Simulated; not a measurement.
CH7GaO

| atom | x (Å) | y (Å) | z (Å) |
| --- | --- | --- | --- |
| Ga | 0.3232 | -1.6319 | -0.1262 |
| H | 1.7461 | -1.9496 | -0.7168 |
| H | -0.9646 | -1.9191 | -0.9771 |
| H | 0.1702 | -1.5603 | 1.4437 |
| H | 1.3184 | 0.7950 | -0.2514 |
| O | 0.4305 | 0.4727 | -0.4653 |
| C | -0.5551 | 1.2985 | 0.1627 |
| H | -0.4738 | 1.2582 | 1.2613 |
| H | -0.4627 | 2.3365 | -0.1921 |
| H | -1.5323 | 0.8998 | -0.1388 |

All numbers below come from RKS r2SCAN-D4/def2-SVP.

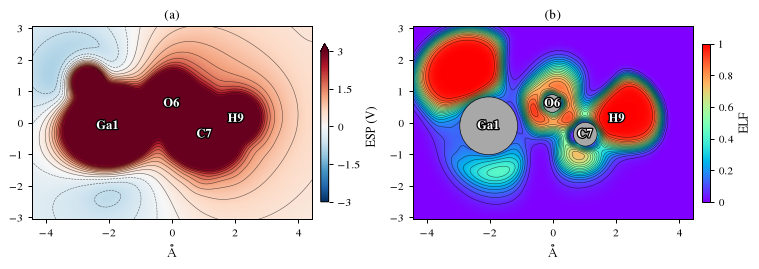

Figure 1. (a) electrostatic potential; (b) ELF on the plane of atoms Ga1, O6 and C7. Grey discs cover the atomic cores in the ELF map.

Describe what can be read from this map.

Atoms in the plane: Ga, O, C and H. C–O (1.43 Å): the ELF peaks at about 0.90 between the atoms (a shared but strongly polarised pair). Ga–O (2.13 Å): the ELF peaks at about 0.95 in the valence shell of O, 0.6 Å from its nucleus, and is about 0.15 at the midpoint. C–H (1.10 Å): the ELF climbs to about 1 towards the hydrogen, as it does in any bond to H (an ordinary covalent bond to hydrogen). In this plane, outside the dense part of the molecule, the potential is most negative (−0.9 V) near H2, which lies off the plane.

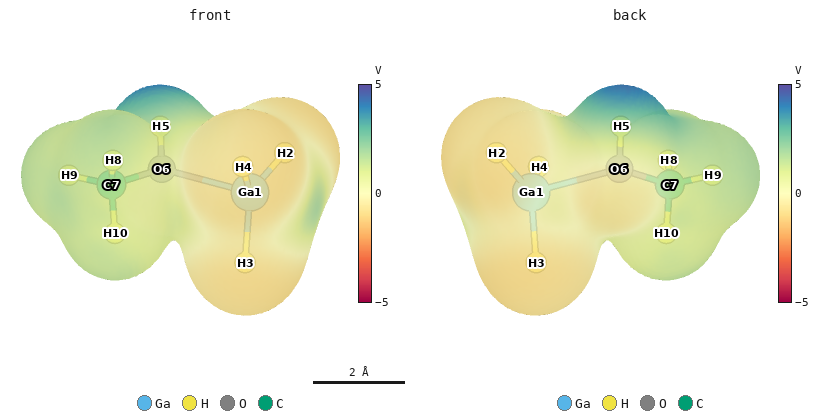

Figure 2. The molecular electrostatic potential painted on the density surface at 0.004 e/bohr³, seen from the front and from behind; red is negative and blue positive.

Describe the electrostatic potential map.

The most negative region (about −1.0 V) lies over H2 and H3, the most positive (about +4.2 V) over H5.

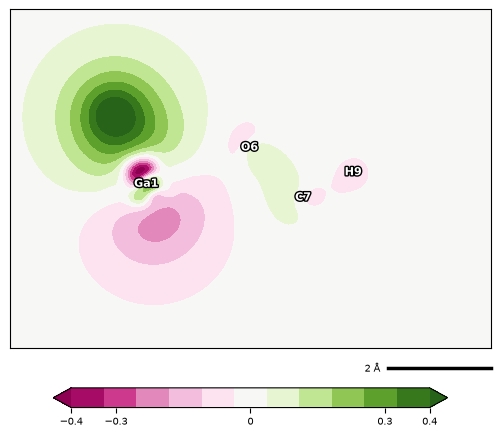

Figure 3. The HOMO−1 on the plane of atoms Ga1, O6 and C7 (values in Å⁻³ᐟ²; the overall sign is arbitrary).

Describe this orbital and give its energy.

It lies mainly on Ga1 (about 40 %), H2 (about 35 %) and H3 (about 20 %). Its energy is −6.74 eV.

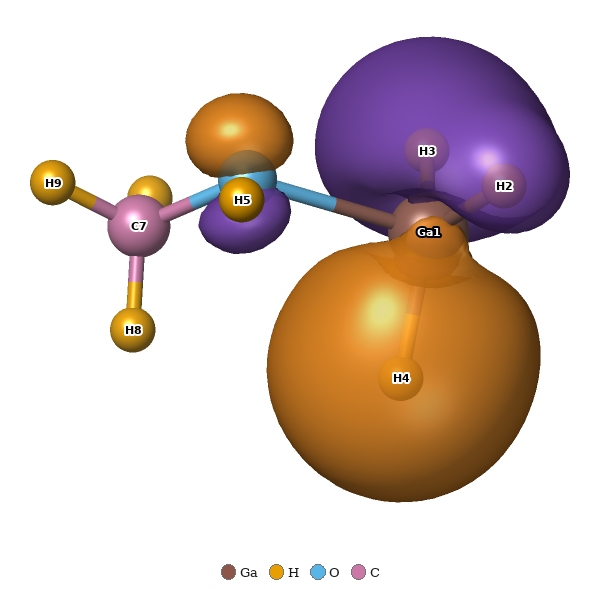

Figure 4. The HOMO at ±0.08 Å⁻³ᐟ² (orange and purple are the two phases), seen from one side.

Where does this orbital lie, and at what energy?

By Hirshfeld shares it lies mainly on H4 (about 35 %), Ga1 (about 35 %) and H3 (about 20 %). Its energy is −6.60 eV.

Timing: the r2SCAN-D4/def2-SVP relaxation behind this (10 atoms in its input) took 55 s of wall time on 2 threads of Arm Neoverse V2, with a peak memory of 0.15 GiB. Command: `dft run input.yaml --threads 2 --pin off --max-ram 3072MiB --backend cpu --events-out ev --progress --plain --runs-dir out`. The host was shared, so the time is rough. The program was a development build.
